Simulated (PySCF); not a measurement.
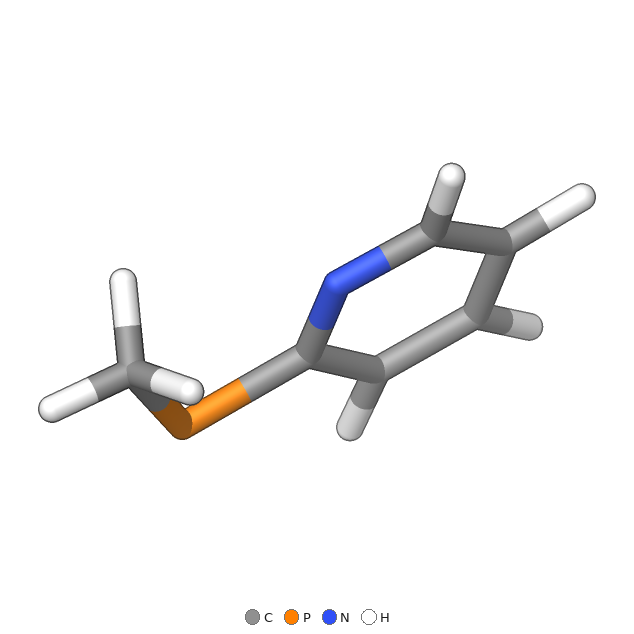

The picture shows a molecular structure as a stick model.

The species has charge −1 and is a spin singlet. The geometry was computed by an optimisation with GFN2-xTB. No frequency run is at hand to confirm it as a minimum.

**Give the formula.**

C6H7NP(-), 15 atoms: 6 carbon, 7 hydrogen, 1 nitrogen and 1 phosphorus.

**How many bonds of each kind are drawn?**

7 C–H, 4 C–C, 2 C–P, 2 C–N.

**Write the SMILES.**

C[P-]c1ccccn1

**Describe its rings.**

Independent rings (smallest set): 1 of 6 members, 1 of them aromatic.

**What is the point group of this geometry?**

Cs.

Run time: the TDDFT PBE0/def2-SVPD run behind this (15 atoms in its input) took 76 s (wall time) on one thread of Arm Neoverse N1, with a peak memory of 0.87 GiB. The host was shared with other jobs.
